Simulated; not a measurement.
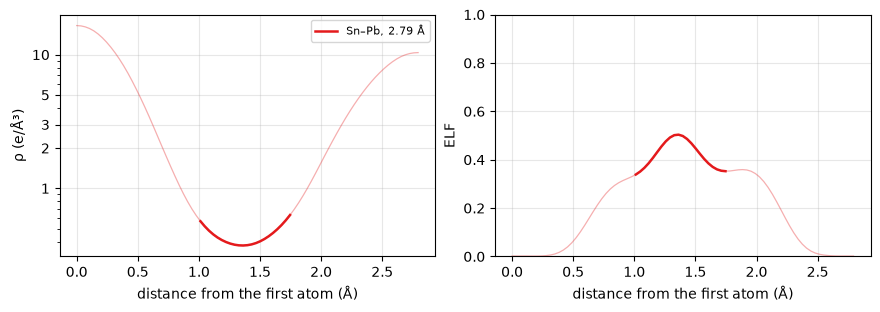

*SnPb (slab). Valence pseudo-density and electron localisation function along straight lines between neighbouring atoms. Thin, pale parts lie inside the atomic spheres.*

Not relaxed (largest force 0.3 eV/Å).

Level of theory: DFT PBE+D3(BJ), scalar-relativistic, plane waves, PAW.

In a PAW calculation such maps are meaningful between the atoms, not at the nuclei.

What can be read from the curves?

Sn–Pb (2.79 Å): ρ at the midpoint is about 0.38 e/Å³; the ELF reaches about 0.50 near the midpoint.

Time and hardware: the PBE+D3(BJ) single point behind this needed 59 s of wall time on one thread of Intel Xeon Platinum 8488C (Sapphire Rapids). Shared host; development build.
